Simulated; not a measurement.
# Relaxation around Si on the Se site in CdSe

Si on the Se site in CdSe, a crystal with space group P6₃mc: charge state −2, in a supercell of 72 atoms. The atoms were relaxed with PBE.

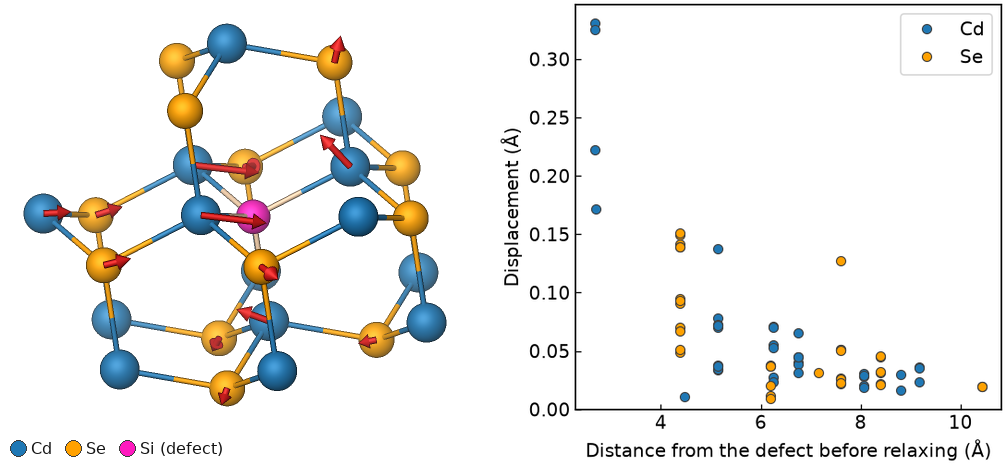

Left: the surroundings of the defect before relaxing, with arrows 5 times as long as the displacements. Right: how far each other atom moves.

The nearest neighbours of the Si atom are four Cd. Their distance from it shrinks from 2.68 to 2.57 Å on average. They don't all do so alike: afterwards they lie between 2.54 and 2.64 Å away. Most of their motion is sideways: the closest two of them approach each other from 4.38 to 4.02 Å. The largest displacement of another atom is 0.33 Å; beyond 6.6 Å, half the shortest distance between a defect and its periodic image, no atom moves by more than 0.13 Å.

Measured cost: 29 min on 4 threads of Arm Neoverse V1, shared host (relaxation of atoms, PBE, Cd36SiSe35, 72 atoms, charge -2, k-mesh 1×1×1, cutoff 420 eV).
